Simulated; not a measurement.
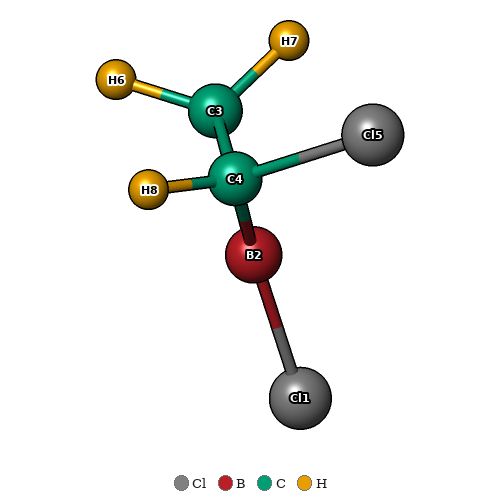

The system is C₂H₃BCl₂ (SMILES ClB1CC1Cl) with the probe HF; the picture shows it without the atoms that are moved over the map. The probe is moved over a plane parallel to the molecule's main plane, 4.26 Å above it. The first coordinate is: x of the probe's F atom; the second: y of the probe's F atom. Nothing is relaxed (molecule and probe rigid, the probe upright with F nearest the plane). The scan uses a 15 × 17 grid. Points are written as (first, second). All energies are given in cm⁻¹ relative to molecule and probe far apart, each relaxed in its own basis (no counterpoise correction). Method: RHF/def2-SVPD.

Range: x of the probe's F atom from −3.36 to 3.36 Å; y of the probe's F atom from −3.84 to 3.84 Å.

> What landscape does the calculation give?

The lowest grid point is at (−0.96 Å, −0.96 Å), −482 cm⁻¹ from molecule and probe far apart, each relaxed in its own basis (no counterpoise correction). It is the only kind of minimum in the scanned range. The highest grid point, (−2.88 Å, 3.84 Å), lies 558 cm⁻¹ above the lowest. Fitted over the points near the minimum, the curvatures are about 0.018 and 0.026 eV/Å² along the soft and the stiff direction.

| y of the probe's F atom ↓, x of the probe's F atom → | −3.36 | −2.88 | −2.40 | −1.92 | −1.44 | −0.96 | −0.48 | 0.00 | 0.48 | 0.96 | 1.44 | 1.92 | 2.40 | 2.88 | 3.36 |
| --- | --- | --- | --- | --- | --- | --- | --- | --- | --- | --- | --- | --- | --- | --- | --- |
| 3.84 | 76 | 76 | 74 | 70 | 65 | 59 | 53 | 48 | 44 | 41 | 38 | 35 | 32 | 28 | 24 |
| 2.88 | 70 | 65 | 56 | 45 | 33 | 23 | 15 | 11 | 10 | 12 | 14 | 16 | 17 | 16 | 14 |
| 1.92 | 37 | 16 | −9 | −37 | −61 | −77 | −85 | −82 | −73 | −60 | −47 | −34 | −22 | −13 | −7 |
| 0.96 | −32 | −78 | −132 | −182 | −220 | −242 | −246 | −234 | −210 | −180 | −149 | −119 | −89 | −64 | −44 |
| 0.00 | −108 | −180 | −261 | −339 | −394 | −416 | −410 | −385 | −350 | −307 | −258 | −208 | −160 | −118 | −84 |
| −0.96 | −144 | −219 | −304 | −388 | −453 | −482 | −476 | −451 | −417 | −371 | −316 | −259 | −203 | −153 | −112 |
| −1.92 | −130 | −187 | −250 | −311 | −363 | −396 | −409 | −403 | −382 | −346 | −302 | −253 | −204 | −158 | −119 |
| −2.88 | −100 | −136 | −177 | −218 | −255 | −284 | −302 | −305 | −294 | −272 | −242 | −207 | −171 | −136 | −106 |
| −3.84 | −74 | −98 | −123 | −148 | −172 | −192 | −205 | −209 | −205 | −192 | −173 | −151 | −128 | −105 | −84 |

The table holds every second grid line.

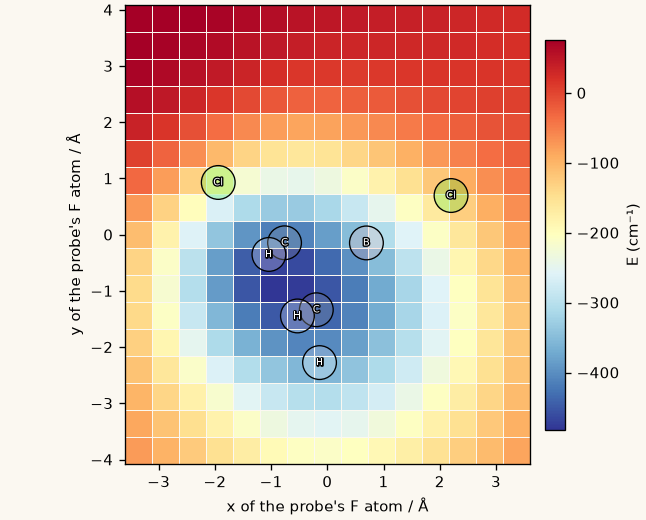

Drawn: one coloured cell a grid point, labelled circles for the molecule's atoms, projected on the plane.

The whole map (255 points run) took 28 min on 1 thread of Arm Neoverse V2 (shared host).
